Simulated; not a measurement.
# Layer-resolved density of states of Si/Ca(100)

The density of states of Si/Ca(100), projected onto the atoms of each layer (PBEsol, 4 × 4 k-points in the plane). Symbols along the top name the layers, the dashed line is the Fermi level. The brightest or darkest 1 % of values share one colour.

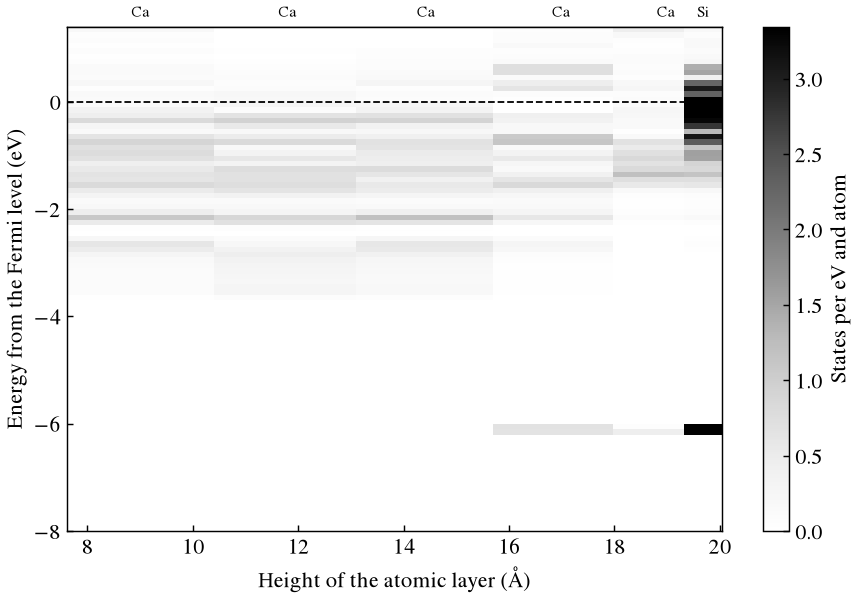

Within 1 eV of the Fermi level the Si layer at 19.7 Å has the most states, 2.11 per eV and atom, and the Ca layer at 19.0 Å the fewest, 0.21. There is one Si atom to 31.1 Å² of surface. Si sits on the upper face alone, on top of metal atoms; whether it would rather sit elsewhere isn't told here. The lower face is bare. Only some of the empty bands were computed, so the map stops below the last of them and may lack states near its top.

Run time: 8.2 min on 4 threads of Arm Neoverse V1, shared host (relaxation of atoms and DOS, PBEsol, Ca8Si, 18 atoms, k-mesh 4×4×1, cutoff 420 eV).
